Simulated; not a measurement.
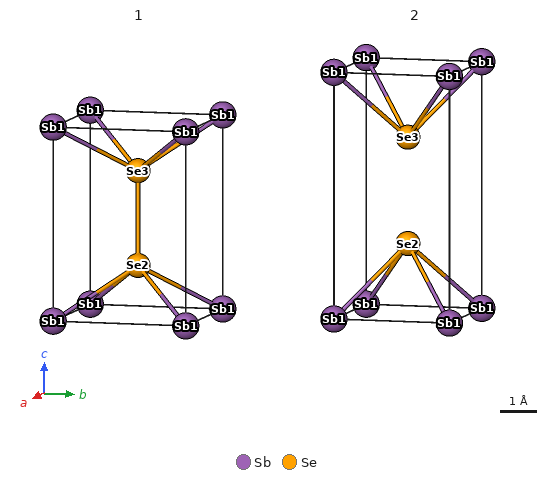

Two geometries of crystalline SbSe2 (a generated structure, set up in P4/mmm) (coarse preliminary run), drawn at one scale. One is the start of a relaxation, the other its converged end. A ball-and-stick model of the cell of the calculation, seen slightly off an axis.

All numbers below come from DFT PBE, scalar-relativistic, plane waves, PAW. Set-up: plane-wave cutoff 420 eV; k-point mesh 6 × 6 × 4; occupations gaussian; smearing width 0.1 eV; no spin polarisation; cell and atoms relaxed; force threshold 0.04 eV/Å; at most 70 steps.

Question: Which of the two is the end point?

Answer: Structure 1 is the relaxed one. The largest moves relative to the cell, 0.16 Å, are those of Se2 and Se3. Se2 goes along −c. Sb stays in place. Cell: a = b 3.365 → 3.860 Å (+14.7 %), c 6.975 → 5.488 Å (−21.3 %). Volume +3.6 %. Among the contacts that change: Se2–Se3 3.967 → 2.807 Å, Se2–Se3 (another image) 3.009 → 2.681 Å, Sb1–Se2 3.097 → 3.069 Å. Among the angles between lasting bonds that change: Sb1–Se3–Sb1 100.4° → 125.6°, Sb1–Se3–Sb1 65.8° → 77.9°. The space group stays P4/mmm (No. 123). The energy falls by 230 meV per atom in 7 accepted moves (10 points after the start). Largest force component: 0.59 eV/Å at the start, 0.0022 eV/Å at the end. Pressure: −1.64 GPa at the start and 0.17 GPa at the end. The line search rejected the trial step at point 8 of the run, counted from 0. At 2 points the geometry stayed and the basis and grid were re-selected for the new cell (energy shift of 3.2 meV per atom at most each time).

The PBE cell relaxation behind this (3 atoms in its input) took 45 s of wall time on one thread of Arm Neoverse V1, with a peak memory of 0.38 GiB. Command: `dft run input.yaml --threads 1 --pin off --max-ram 2560MiB --backend cpu --events-out ev --progress --plain --runs-dir out`. The host was shared, and the program was a development build.
